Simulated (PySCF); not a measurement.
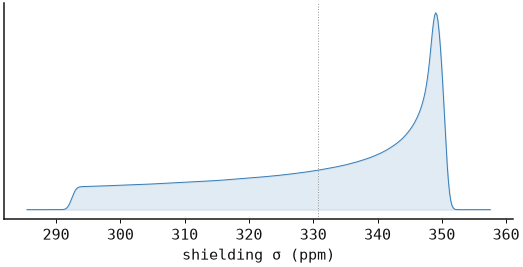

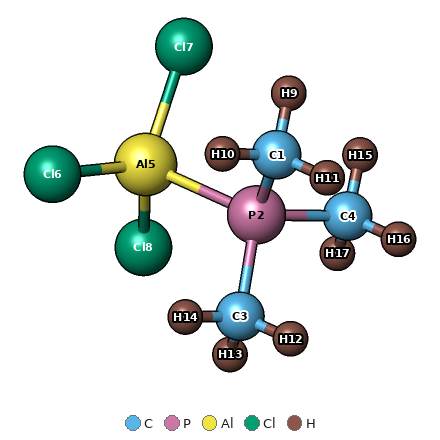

Static powder pattern (³¹P) from GIAO shielding tensors of C₃H₉AlCl₃P ([AlCl3(PMe3)]), SMILES C[P+](C)(C)[Al-]([Cl])([Cl])[Cl], singlet, WP04/pcSseg-1 (IEF-PCM chloroform) in PySCF, at a PBE0-D3(BJ)/def2-SVP geometry (no frequency check); absolute shielding, one fixed geometry of the isolated molecule without any motion, no dipolar terms. The dotted line is the isotropic value; skew is 3(σiso − σ22)/span.

Q: The pattern belongs to P2. Give the principal values, span and skew.

A: P2: σ11, σ22, σ33 = 292, 349, 351 ppm, isotropic 331, span 58 ppm, skew −0.95.

Cost: the WP04/pcSseg-1 NMR shielding run behind this (17 atoms in its input) took 31 s of wall time on one thread of Arm Neoverse V2, with a peak memory of 1.4 GiB. The host was shared with other jobs.
